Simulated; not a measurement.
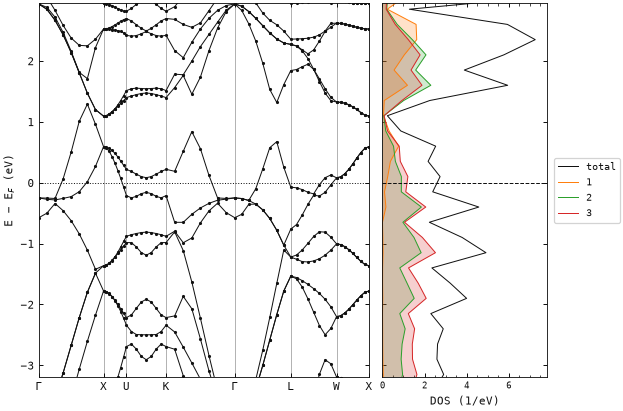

Band structure and density of states. Energies are counted from the Fermi level. The path runs straight from each named point to the next. The partial curves are projected on Löwdin-orthogonalised atomic shells.

Calculation on KPdO2, space group Fd-3m (No. 227), 8 atoms in the cell, a structure borrowed from another compound.

Computed with an electronic-structure code: DFT with r2SCAN, PAW plane waves, no spin polarisation, 8×8×8 k mesh, 500 eV cutoff, Fermi-Dirac smearing of 0.1 eV.

The numbered curves are projections. Which is which? The candidates: K 4s, O 2p, Pd 4d.

Answer. 1 is K 4s; 2 is O 2p; 3 is Pd 4d.

Is there a gap at the Fermi level?

Answer. A metal: 2 bands cross the Fermi level along this path.

The structure was built from a prototype or by substitution, so it need not be a known phase. The cell is at 77 GPa in this functional.

Cost: the run behind this (8 atoms in its input) took 62 s (wall time) on one thread (processor not recorded). The program was a development build.
